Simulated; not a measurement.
## MgH$_{16}$Cl$_{2}$O$_{8}$: molecular dynamics (part 1 of 5)

System: MgH$_{16}$Cl$_{2}$O$_{8}$ (disordered cell, 27 atoms in the cell).
Method: DFT PBE-D3(BJ), scalar-relativistic, plane waves, PAW, no spin polarisation.

It belongs to a series of runs on one base structure; here: dynamics from the start. Figures and captions count atoms from 1; the log counts them from 0 in places.

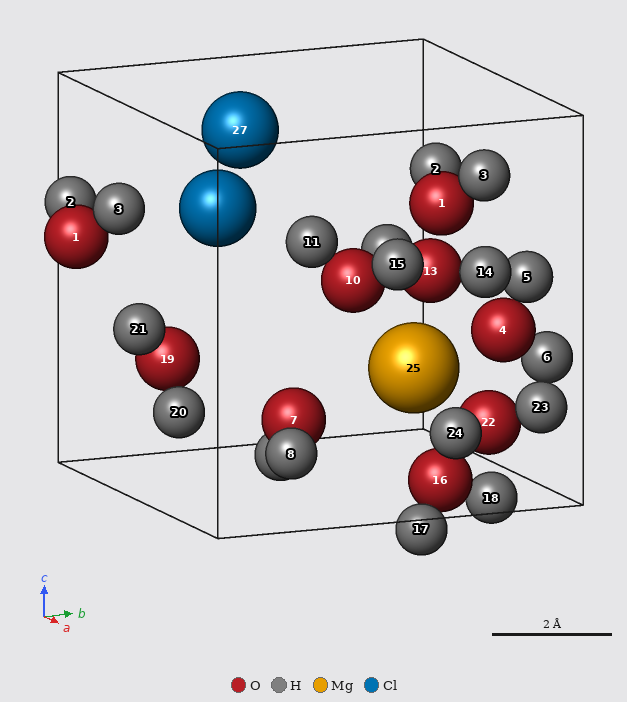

Fig. 1: The structure as given in the input (spheres-only view of the cell of the calculation, seen slightly off an axis; atoms are numbered from 1 in the order of the input).

Input
```yaml
accuracy: low
crystal:
  lattice:
    - [6.738664, 0.0, 0.0]
    - [0.0, 6.738664, 0.0]
    - [0.0, 0.0, 6.738664]
  atoms:
    - { symbol: O, position: [0.18646234, -0.03158371, 0.61790332] }
    - { symbol: H, position: [0.05743517, 0.00931786, 0.67813027] }
    - { symbol: H, position: [0.27965203, 0.04416993, 0.70117084] }
    - { symbol: O, position: [0.68579663, -0.08068867, 0.39490024] }
    - { symbol: H, position: [0.70952802, -0.02638947, 0.53101482] }
    - { symbol: H, position: [0.68146433, 0.04046639, 0.313808] }
    - { symbol: O, position: [0.70054601, 0.33871624, 0.2172778] }
    - { symbol: H, position: [0.82128519, 0.27927118, 0.15932243] }
    - { symbol: H, position: [0.60244383, 0.34553679, 0.10715541] }
    - { symbol: O, position: [0.53820969, 0.57270085, 0.52273079] }
    - { symbol: H, position: [0.51223539, 0.47076762, 0.62538303] }
    - { symbol: H, position: [0.47744673, 0.69209411, 0.57864196] }
    - { symbol: O, position: [-0.04308425, 0.60108885, 0.62746014] }
    - { symbol: H, position: [0.05951269, 0.7063514, 0.63506727] }
    - { symbol: H, position: [0.02800605, 0.48011634, 0.66752907] }
    - { symbol: O, position: [0.77803489, 0.7063131, 1.04669257] }
    - { symbol: H, position: [0.83440472, 0.62991457, 0.93715159] }
    - { symbol: H, position: [0.7830936, 0.84397254, 0.99036145] }
    - { symbol: O, position: [0.08509873, 0.26248833, 0.25981007] }
    - { symbol: H, position: [0.17390532, 0.25499076, 0.14053111] }
    - { symbol: H, position: [0.1346804, 0.1635987, 0.35382381] }
    - { symbol: O, position: [0.13219344, 0.68404785, 0.2653804] }
    - { symbol: H, position: [0.22553205, 0.78661517, 0.31357217] }
    - { symbol: H, position: [0.20789484, 0.56061618, 0.26308495] }
    - { symbol: Mg, position: [0.79976873, 0.62412742, 0.34532537] }
    - { symbol: Cl, position: [0.7938684, 0.08984852, 0.79933302] }
    - { symbol: Cl, position: [0.33997281, 0.34985957, 0.88896971] }
basis:
  ecutwfc: 420.0
kpoints:
  mp_grid: { grid: [1, 1, 1] }
hamiltonian:
  xc: pbe
  dispersion: d3bj
scf:
  occupations: { method: fermi_dirac, width: 0.05 }
  lower_state_search: "off"
md:
  timestep: 0.75
  n_steps: 300
  ensemble: nvt_langevin
  temperature: 1500.0
  initial_velocities: maxwell_boltzmann
  seed: 315331
  friction: 0.02
```

Run on 1 thread of AMD EPYC (Zen 4), 16 GiB of memory available, shared host.

Command:
```bash
dft run input.yaml --threads 1 --pin off --max-ram 3072MiB --backend cpu --events-out ev --progress --plain --runs-dir out
```

Log
```
Warning: md: disabling space-group detection — thermal motion breaks the input geometry's symmetry, so no spatial operation reduces the k-mesh or symmetrises the density; time reversal is kept, so that k and −k are solved as one point where they differ and the mesh holds both, and exact exchange and, on two spinor components, a DFT+U term hold to it where the run has them: on two components no moment then forms, and a state that bears one, which a typed moment (crystal.atoms[].spin; refused beside efield: under a hybrid functional) reaches, can lie lower, under hf by electronvolts; crystal.symmetry.detect: false (a key that needs symmetry detection or time reversal refuses this as the deck is read) with time_reversal: false beside it drops time reversal too
Engine: dft, x86_64-unknown-linux-gnu
Pseudopotentials: kind: paw
Pseudopotential: O, paw, valence charge 6, recommended cutoff 420 eV (normal), O.paw
Pseudopotential: H, paw, valence charge 1, recommended cutoff 420 eV (normal), H.paw
Pseudopotential: Mg, paw, valence charge 10, recommended cutoff 420 eV (normal), Mg.paw
Pseudopotential: Cl, paw, valence charge 7, recommended cutoff 420 eV (normal), Cl.paw
Functional definition: PBE
  parameter kappa = 0.804
  parameter beta = 0.06672455060314922
  exchange = pbe_x(kappa = kappa, mu = beta*pi^2/3)
  correlation = pbe_c(beta = beta)
Crystal: 27 atoms, lattice volume = 306.000 Å³
Basis set: ecut = 420 eV, 6031 PW (Γ), exchange–correlation on 96×96×96 points (8 copies of the dense FFT grid, shifted against one another)
Bands: 71, of which v1, the nominal top of the filled ones, is band 44 counted from 1 (43 counted from 0)
Symmetry: 1 space group operations
k-points: 1
Non-local potential: O, projectors of the file, l = 0: 2, l = 1: 2, l = 2: 1
Non-local potential: H, projectors of the file, l = 0: 2, l = 1: 1
Non-local potential: Mg, projectors of the file, l = 0: 3, l = 1: 2, l = 2: 1
Non-local potential: Cl, projectors of the file, l = 0: 2, l = 1: 2, l = 2: 2
PAW form: soft (Blöchl's): semilocal exchange-correlation on the pseudo side does not see the compensation charge
PAW one-centre angular grid: O, 110 points (default); XC on 64 Gauss nodes
PAW one-centre angular grid: H, 110 points (default); XC on 64 Gauss nodes
PAW one-centre angular grid: Mg, 110 points (default); XC on 64 Gauss nodes
PAW one-centre angular grid: Cl, 110 points (default); XC on 64 Gauss nodes
Initial density: superposition of atomic densities (neutral atoms: chi_scale 0, normalization atom), corrected by the library's trained network
Initial wavefunctions: pseudopotential atomic-orbital guess
Functional: x = pbe(κ = 0.804, μ = 0.2195149727645171), c = pbe(β = 0.06672455060314922)
SCF iter   1: F=—  HF=-8886.880657 eV  |F-HF|=—  |Δ(HF+E_count)|=         —  Δρ=2.78e-3  dr2=3.51e-2  ethr=1.77e-3  ⟨swp⟩=6.0  Hψ=321  notcnv=0  defer=9
preconditioner: auto → Resta (q_TF=auto, 2.217 Å⁻¹)  ε∞=2.3  [insulator: Δε(μ)=3.862 eV  Ē_g=16.649 eV  σ=0.050 eV  W_gap=1.00  n_scr=56 (ndim 8)  ℏωp=19.0 eV  f_vac=0.206  D(μ)=0.00/eV (n_scr^D=0)  ε∞_Penn≈2.3]
SCF iter   2: F=—  HF=-8886.866481 eV  |F-HF|=—  |Δ(HF+E_count)|=   1.42e-2  Δρ=1.35e-3  dr2=5.78e-3  ethr=3.99e-5  ⟨swp⟩=3.0  Hψ=130  notcnv=0  defer=22
SCF iter   3: F=—  HF=-8886.863377 eV  |F-HF|=—  |Δ(HF+E_count)|=   3.10e-3  Δρ=5.28e-4  dr2=1.30e-3  ethr=6.57e-6  ⟨swp⟩=2.0  Hψ=83  notcnv=0  defer=22
SCF iter   4: F=—  HF=-8886.862931 eV  |F-HF|=—  |Δ(HF+E_count)|=   4.46e-4  Δρ=1.89e-4  dr2=1.11e-4  ethr=1.48e-6  ⟨swp⟩=2.0  Hψ=79  notcnv=0  defer=22
SCF iter   5: F=—  HF=-8886.862957 eV  |F-HF|=—  |Δ(HF+E_count)|=   2.54e-5  Δρ=6.22e-5  dr2=9.57e-6  ethr=1.26e-7  ⟨swp⟩=2.0  Hψ=83  notcnv=0  defer=22
SCF iter   6: F=—  HF=-8886.862930 eV  |F-HF|=—  |Δ(HF+E_count)|=   2.63e-5  Δρ=2.83e-5  dr2=1.95e-6  ethr=1.09e-8  ⟨swp⟩=3.0  Hψ=86  notcnv=0  defer=22
SCF iter   7: F=—  HF=-8886.862930 eV  |F-HF|=—  |Δ(HF+E_count)|=   7.56e-8  Δρ=8.58e-6  dr2=1.89e-7  ethr=2.21e-9  ⟨swp⟩=3.0  Hψ=95  notcnv=0  defer=22
SCF iter   8: F=-8886.862930 eV  HF=-8886.862930 eV  |F-HF|=4.27e-9  |Δ(HF+E_count)|=   4.58e-8  Δρ=1.94e-6  dr2=1.47e-8  ethr=3.07e-11  ⟨swp⟩=5.0  Hψ=224  notcnv=0
SCF 1 converged in 8 iterations: F = -8886.862930 eV  dr2 = 1.47e-8
  greatest PAW one-centre occupation: 1.000 electrons in one spin orbital (limit 2), on the Mg atom at site 24 (counted from 0), in its partial waves of l = 0
md step     0: t =     0.00 fs  T =  1444.4 K  F+E_penalty+E_count = -8886.86293041 eV  E_kin = 5.041140 eV  (8 SCF iters)
Initial density: handed on by an earlier stage of this run
Initial wavefunctions: those handed on with the density
iter 1 solved again at ethr=1.63e-4 eV; its pass at ethr=3.10e-3 eV (dr2=1.43e-1 eV) is discarded
SCF iter   1: F=—  HF=-8886.497052 eV  |F-HF|=—  |Δ(HF+E_count)|=         —  Δρ=9.79e-3  dr2=1.45e-1  ethr=1.63e-4  ⟨swp⟩=5.0  Hψ=346  notcnv=0
preconditioner: auto → Resta (q_TF=auto, 2.217 Å⁻¹)  ε∞=2.3  [insulator: Δε(μ)=3.808 eV  Ē_g=16.713 eV  σ=0.050 eV  W_gap=1.00  n_scr=56 (ndim 8)  ℏωp=19.0 eV  f_vac=0.212  D(μ)=0.00/eV (n_scr^D=0)  ε∞_Penn≈2.3]
SCF iter   2: F=—  HF=-8886.467495 eV  |F-HF|=—  |Δ(HF+E_count)|=   2.96e-2  Δρ=4.00e-3  dr2=1.74e-2  ethr=1.63e-4  ⟨swp⟩=2.0  Hψ=138  notcnv=0
SCF iter   3: F=—  HF=-8886.466365 eV  |F-HF|=—  |Δ(HF+E_count)|=   1.13e-3  Δρ=1.79e-3  dr2=3.43e-3  ethr=1.98e-5  ⟨swp⟩=2.0  Hψ=95  notcnv=0
SCF iter   4: F=—  HF=-8886.466819 eV  |F-HF|=—  |Δ(HF+E_count)|=   4.53e-4  Δρ=2.29e-4  dr2=1.37e-4  ethr=3.89e-6  ⟨swp⟩=2.0  Hψ=104  notcnv=0
SCF iter   5: F=—  HF=-8886.466847 eV  |F-HF|=—  |Δ(HF+E_count)|=   2.86e-5  Δρ=1.39e-4  dr2=4.65e-5  ethr=1.56e-7  ⟨swp⟩=2.0  Hψ=122  notcnv=0
SCF iter   6: F=—  HF=-8886.466872 eV  |F-HF|=—  |Δ(HF+E_count)|=   2.51e-5  Δρ=3.00e-5  dr2=2.49e-6  ethr=5.29e-8  ⟨swp⟩=2.0  Hψ=83  notcnv=0
SCF iter   7: F=—  HF=-8886.466888 eV  |F-HF|=—  |Δ(HF+E_count)|=   1.59e-5  Δρ=9.89e-6  dr2=2.36e-7  ethr=2.83e-9  ⟨swp⟩=2.0  Hψ=89  notcnv=0
SCF iter   8: F=-8886.466888 eV  HF=-8886.466888 eV  |F-HF|=2.03e-9  |Δ(HF+E_count)|=   5.86e-8  Δρ=3.32e-6  dr2=2.41e-8  ethr=3.07e-11  ⟨swp⟩=6.0  Hψ=227  notcnv=0
SCF 2 converged in 8 iterations: F = -8886.466888 eV  dr2 = 2.41e-8
md step     1: t =     0.75 fs  T =  1353.3 K  F+E_penalty+E_count = -8886.46688816 eV  E_kin = 4.723109 eV  (8 SCF iters, 3 dispersion substeps)
[... from here on the SCF iterations and repeated set-up lines of each step are left out, up to the last step ...]
md step     2: t =     1.50 fs  T =  1135.3 K  F+E_penalty+E_count = -8885.57320190 eV  E_kin = 3.962238 eV  (8 SCF iters, 3 dispersion substeps)
md step     3: t =     2.25 fs  T =  1018.7 K  F+E_penalty+E_count = -8885.12095895 eV  E_kin = 3.555373 eV  (8 SCF iters, 3 dispersion substeps)
md step     4: t =     3.00 fs  T =  1177.4 K  F+E_penalty+E_count = -8885.42948270 eV  E_kin = 4.109015 eV  (8 SCF iters, 3 dispersion substeps)
md step     5: t =     3.75 fs  T =  1247.7 K  F+E_penalty+E_count = -8885.75430875 eV  E_kin = 4.354513 eV  (8 SCF iters, 3 dispersion substeps)
md step     6: t =     4.50 fs  T =  1208.0 K  F+E_penalty+E_count = -8885.72771834 eV  E_kin = 4.215966 eV  (7 SCF iters, 3 dispersion substeps)
md step     7: t =     5.25 fs  T =  1064.5 K  F+E_penalty+E_count = -8885.47282085 eV  E_kin = 3.715157 eV  (9 SCF iters, 3 dispersion substeps)
md step     8: t =     6.00 fs  T =  1020.0 K  F+E_penalty+E_count = -8885.10544852 eV  E_kin = 3.559684 eV  (8 SCF iters, 3 dispersion substeps)
md step     9: t =     6.75 fs  T =   917.0 K  F+E_penalty+E_count = -8884.66660695 eV  E_kin = 3.200256 eV  (8 SCF iters, 3 dispersion substeps)
md step    10: t =     7.50 fs  T =   874.9 K  F+E_penalty+E_count = -8884.38293022 eV  E_kin = 3.053509 eV  (8 SCF iters, 3 dispersion substeps)
md step    11: t =     8.25 fs  T =   885.6 K  F+E_penalty+E_count = -8884.53248489 eV  E_kin = 3.090645 eV  (7 SCF iters, 3 dispersion substeps)
md step    12: t =     9.00 fs  T =   947.4 K  F+E_penalty+E_count = -8884.96065204 eV  E_kin = 3.306617 eV  (9 SCF iters, 3 dispersion substeps)
md step    13: t =     9.75 fs  T =  1003.9 K  F+E_penalty+E_count = -8885.22442165 eV  E_kin = 3.503695 eV  (8 SCF iters, 3 dispersion substeps)
md step    14: t =    10.50 fs  T =  1014.9 K  F+E_penalty+E_count = -8885.12527412 eV  E_kin = 3.542138 eV  (7 SCF iters, 3 dispersion substeps)
md step    15: t =    11.25 fs  T =   978.2 K  F+E_penalty+E_count = -8884.66989964 eV  E_kin = 3.413871 eV  (7 SCF iters, 3 dispersion substeps)
md step    16: t =    12.00 fs  T =   825.5 K  F+E_penalty+E_count = -8884.14786062 eV  E_kin = 2.880979 eV  (7 SCF iters, 3 dispersion substeps)
md step    17: t =    12.75 fs  T =   768.7 K  F+E_penalty+E_count = -8883.95377761 eV  E_kin = 2.682650 eV  (7 SCF iters, 3 dispersion substeps)
md step    18: t =    13.50 fs  T =   814.9 K  F+E_penalty+E_count = -8884.05294685 eV  E_kin = 2.843963 eV  (7 SCF iters, 3 dispersion substeps)
md step    19: t =    14.25 fs  T =   950.9 K  F+E_penalty+E_count = -8884.20146719 eV  E_kin = 3.318758 eV  (8 SCF iters, 3 dispersion substeps)
md step    20: t =    15.00 fs  T =   959.5 K  F+E_penalty+E_count = -8884.17263572 eV  E_kin = 3.348837 eV  (8 SCF iters, 3 dispersion substeps)
md step    21: t =    15.75 fs  T =   948.3 K  F+E_penalty+E_count = -8883.96150599 eV  E_kin = 3.309602 eV  (7 SCF iters, 3 dispersion substeps)
md step    22: t =    16.50 fs  T =   828.9 K  F+E_penalty+E_count = -8883.74927108 eV  E_kin = 2.892915 eV  (7 SCF iters, 3 dispersion substeps)
md step    23: t =    17.25 fs  T =   832.0 K  F+E_penalty+E_count = -8883.69314840 eV  E_kin = 2.903599 eV  (7 SCF iters, 3 dispersion substeps)
md step    24: t =    18.00 fs  T =   828.6 K  F+E_penalty+E_count = -8883.82209197 eV  E_kin = 2.891780 eV  (7 SCF iters, 3 dispersion substeps)
md step    25: t =    18.75 fs  T =   882.3 K  F+E_penalty+E_count = -8884.06320078 eV  E_kin = 3.079071 eV  (7 SCF iters, 3 dispersion substeps)
md step    26: t =    19.50 fs  T =   975.8 K  F+E_penalty+E_count = -8884.24424861 eV  E_kin = 3.405548 eV  (7 SCF iters, 3 dispersion substeps)
md step    27: t =    20.25 fs  T =  1060.1 K  F+E_penalty+E_count = -8884.23050045 eV  E_kin = 3.699796 eV  (7 SCF iters, 3 dispersion substeps)
md step    28: t =    21.00 fs  T =  1038.9 K  F+E_penalty+E_count = -8884.17097076 eV  E_kin = 3.625794 eV  (7 SCF iters, 3 dispersion substeps)
md step    29: t =    21.75 fs  T =  1133.1 K  F+E_penalty+E_count = -8884.26655101 eV  E_kin = 3.954378 eV  (7 SCF iters, 3 dispersion substeps)
md step    30: t =    22.50 fs  T =  1227.1 K  F+E_penalty+E_count = -8884.34943870 eV  E_kin = 4.282529 eV  (9 SCF iters, 3 dispersion substeps)
md step    31: t =    23.25 fs  T =  1229.9 K  F+E_penalty+E_count = -8884.20196168 eV  E_kin = 4.292477 eV  (8 SCF iters, 3 dispersion substeps)
md step    32: t =    24.00 fs  T =  1196.8 K  F+E_penalty+E_count = -8883.93350488 eV  E_kin = 4.176936 eV  (7 SCF iters, 3 dispersion substeps)
md step    33: t =    24.75 fs  T =  1146.9 K  F+E_penalty+E_count = -8883.91258240 eV  E_kin = 4.002638 eV  (7 SCF iters, 3 dispersion substeps)
md step    34: t =    25.50 fs  T =  1204.6 K  F+E_penalty+E_count = -8884.24418022 eV  E_kin = 4.204222 eV  (7 SCF iters, 3 dispersion substeps)
md step    35: t =    26.25 fs  T =  1275.3 K  F+E_penalty+E_count = -8884.61668039 eV  E_kin = 4.450813 eV  (7 SCF iters, 3 dispersion substeps)
md step    36: t =    27.00 fs  T =  1373.2 K  F+E_penalty+E_count = -8884.77612439 eV  E_kin = 4.792547 eV  (7 SCF iters, 3 dispersion substeps)
md step    37: t =    27.75 fs  T =  1337.7 K  F+E_penalty+E_count = -8884.70624967 eV  E_kin = 4.668476 eV  (7 SCF iters, 3 dispersion substeps)
md step    38: t =    28.50 fs  T =  1296.1 K  F+E_penalty+E_count = -8884.59043699 eV  E_kin = 4.523513 eV  (8 SCF iters, 3 dispersion substeps)
md step    39: t =    29.25 fs  T =  1396.7 K  F+E_penalty+E_count = -8884.59893886 eV  E_kin = 4.874635 eV  (7 SCF iters, 3 dispersion substeps)
md step    40: t =    30.00 fs  T =  1453.3 K  F+E_penalty+E_count = -8884.71963787 eV  E_kin = 5.072113 eV  (9 SCF iters, 3 dispersion substeps)
md step    41: t =    30.75 fs  T =  1577.3 K  F+E_penalty+E_count = -8884.81399718 eV  E_kin = 5.504982 eV  (7 SCF iters, 3 dispersion substeps)
md step    42: t =    31.50 fs  T =  1571.0 K  F+E_penalty+E_count = -8884.74908854 eV  E_kin = 5.482772 eV  (7 SCF iters, 3 dispersion substeps)
md step    43: t =    32.25 fs  T =  1445.7 K  F+E_penalty+E_count = -8884.47038284 eV  E_kin = 5.045366 eV  (7 SCF iters, 3 dispersion substeps)
md step    44: t =    33.00 fs  T =  1307.0 K  F+E_penalty+E_count = -8884.08910914 eV  E_kin = 4.561485 eV  (7 SCF iters, 3 dispersion substeps)
md step    45: t =    33.75 fs  T =  1216.2 K  F+E_penalty+E_count = -8883.85105697 eV  E_kin = 4.244435 eV  (7 SCF iters, 3 dispersion substeps)
md step    46: t =    34.50 fs  T =  1206.3 K  F+E_penalty+E_count = -8883.92127486 eV  E_kin = 4.209970 eV  (8 SCF iters, 3 dispersion substeps)
md step    47: t =    35.25 fs  T =  1288.6 K  F+E_penalty+E_count = -8884.14761869 eV  E_kin = 4.497100 eV  (7 SCF iters, 3 dispersion substeps)
md step    48: t =    36.00 fs  T =  1349.8 K  F+E_penalty+E_count = -8884.24943598 eV  E_kin = 4.710738 eV  (7 SCF iters, 3 dispersion substeps)
md step    49: t =    36.75 fs  T =  1332.4 K  F+E_penalty+E_count = -8884.12697211 eV  E_kin = 4.650027 eV  (8 SCF iters, 3 dispersion substeps)
md step    50: t =    37.50 fs  T =  1165.3 K  F+E_penalty+E_count = -8883.88792033 eV  E_kin = 4.066898 eV  (9 SCF iters, 3 dispersion substeps)
md step    51: t =    38.25 fs  T =  1140.7 K  F+E_penalty+E_count = -8883.68270148 eV  E_kin = 3.981147 eV  (8 SCF iters, 3 dispersion substeps)
md step    52: t =    39.00 fs  T =  1169.2 K  F+E_penalty+E_count = -8883.57331278 eV  E_kin = 4.080653 eV  (8 SCF iters, 3 dispersion substeps)
md step    53: t =    39.75 fs  T =  1194.7 K  F+E_penalty+E_count = -8883.68867712 eV  E_kin = 4.169646 eV  (8 SCF iters, 3 dispersion substeps)
md step    54: t =    40.50 fs  T =  1273.0 K  F+E_penalty+E_count = -8883.75891077 eV  E_kin = 4.442837 eV  (7 SCF iters, 3 dispersion substeps)
md step    55: t =    41.25 fs  T =  1228.3 K  F+E_penalty+E_count = -8883.59637639 eV  E_kin = 4.286644 eV  (9 SCF iters, 3 dispersion substeps)
md step    56: t =    42.00 fs  T =  1187.9 K  F+E_penalty+E_count = -8883.33761315 eV  E_kin = 4.145717 eV  (8 SCF iters, 3 dispersion substeps)
md step    57: t =    42.75 fs  T =  1152.3 K  F+E_penalty+E_count = -8883.16507676 eV  E_kin = 4.021453 eV  (8 SCF iters, 3 dispersion substeps)
md step    58: t =    43.50 fs  T =  1067.3 K  F+E_penalty+E_count = -8883.14080079 eV  E_kin = 3.724741 eV  (7 SCF iters, 3 dispersion substeps)
md step    59: t =    44.25 fs  T =  1136.0 K  F+E_penalty+E_count = -8883.24913450 eV  E_kin = 3.964502 eV  (7 SCF iters, 3 dispersion substeps)
md step    60: t =    45.00 fs  T =  1170.9 K  F+E_penalty+E_count = -8883.35635956 eV  E_kin = 4.086496 eV  (9 SCF iters, 3 dispersion substeps)
md step    61: t =    45.75 fs  T =  1166.3 K  F+E_penalty+E_count = -8883.35851933 eV  E_kin = 4.070350 eV  (8 SCF iters, 3 dispersion substeps)
md step    62: t =    46.50 fs  T =  1166.5 K  F+E_penalty+E_count = -8883.30743382 eV  E_kin = 4.071147 eV  (8 SCF iters, 3 dispersion substeps)
md step    63: t =    47.25 fs  T =  1187.6 K  F+E_penalty+E_count = -8883.32204053 eV  E_kin = 4.144722 eV  (8 SCF iters, 3 dispersion substeps)
md step    64: t =    48.00 fs  T =  1238.1 K  F+E_penalty+E_count = -8883.43713456 eV  E_kin = 4.320822 eV  (8 SCF iters, 3 dispersion substeps)
md step    65: t =    48.75 fs  T =  1295.3 K  F+E_penalty+E_count = -8883.51758385 eV  E_kin = 4.520760 eV  (9 SCF iters, 3 dispersion substeps)
md step    66: t =    49.50 fs  T =  1301.9 K  F+E_penalty+E_count = -8883.44389252 eV  E_kin = 4.543571 eV  (8 SCF iters, 3 dispersion substeps)
md step    67: t =    50.25 fs  T =  1212.5 K  F+E_penalty+E_count = -8883.17510605 eV  E_kin = 4.231487 eV  (9 SCF iters, 3 dispersion substeps)
md step    68: t =    51.00 fs  T =  1072.2 K  F+E_penalty+E_count = -8882.81291832 eV  E_kin = 3.741840 eV  (8 SCF iters, 3 dispersion substeps)
md step    69: t =    51.75 fs  T =   974.5 K  F+E_penalty+E_count = -8882.46682628 eV  E_kin = 3.401106 eV  (7 SCF iters, 3 dispersion substeps)
md step    70: t =    52.50 fs  T =   970.2 K  F+E_penalty+E_count = -8882.25468776 eV  E_kin = 3.386105 eV  (9 SCF iters, 3 dispersion substeps)
md step    71: t =    53.25 fs  T =   999.4 K  F+E_penalty+E_count = -8882.25726256 eV  E_kin = 3.488020 eV  (7 SCF iters, 3 dispersion substeps)
md step    72: t =    54.00 fs  T =  1127.3 K  F+E_penalty+E_count = -8882.40061562 eV  E_kin = 3.934315 eV  (7 SCF iters, 3 dispersion substeps)
md step    73: t =    54.75 fs  T =  1176.3 K  F+E_penalty+E_count = -8882.48306565 eV  E_kin = 4.105469 eV  (7 SCF iters, 3 dispersion substeps)
md step    74: t =    55.50 fs  T =  1179.7 K  F+E_penalty+E_count = -8882.46109907 eV  E_kin = 4.117288 eV  (7 SCF iters, 3 dispersion substeps)
automatic band count: iteration 1 solves 51 bands in place of 71: the levels show a gap, and the empty bands left out lie too high to hold charge; the band table lists the bands solved (type scf.n_extra_bands for more)
preconditioner: auto → Resta (q_TF=auto, 2.217 Å⁻¹)  ε∞=2.9  [
[...]
SCF iter   5: F=—  HF=-8882.945579 eV  |F-HF|=—  |Δ(HF+E_count)|=   2.63e-5  Δρ=1.08e-4  dr2=2.73e-5  ethr=8.63e-8  ⟨swp⟩=2.0  Hψ=110  notcnv=0
SCF iter   6: F=—  HF=-8882.945573 eV  |F-HF|=—  |Δ(HF+E_count)|=   6.15e-6  Δρ=2.68e-5  dr2=1.69e-6  ethr=3.11e-8  ⟨swp⟩=2.0  Hψ=105  notcnv=0
SCF iter   7: F=—  HF=-8882.945580 eV  |F-HF|=—  |Δ(HF+E_count)|=   7.43e-6  Δρ=5.17e-6  dr2=8.66e-8  ethr=1.92e-9  ⟨swp⟩=2.0  Hψ=107  notcnv=0
SCF iter   8: F=-8882.945580 eV  HF=-8882.945580 eV  |F-HF|=5.93e-10  |Δ(HF+E_count)|=   6.49e-8  Δρ=2.74e-6  dr2=1.66e-8  ethr=3.07e-11  ⟨swp⟩=5.0  Hψ=211  notcnv=0
SCF 301 converged in 8 iterations: F = -8882.945580 eV  dr2 = 1.66e-8
md step   300: t =   225.00 fs  T =   957.8 K  F+E_penalty+E_count = -8882.94558050 eV  E_kin = 3.342670 eV  (8 SCF iters, 3 dispersion substeps)
```

Time and hardware: the PBE-D3(BJ) dynamics run behind this (27 atoms in its input) took 4.9 min of wall time on one thread of AMD EPYC 9R14 (Zen 4). The machine was shared, so the time is rough. The program was a development build.
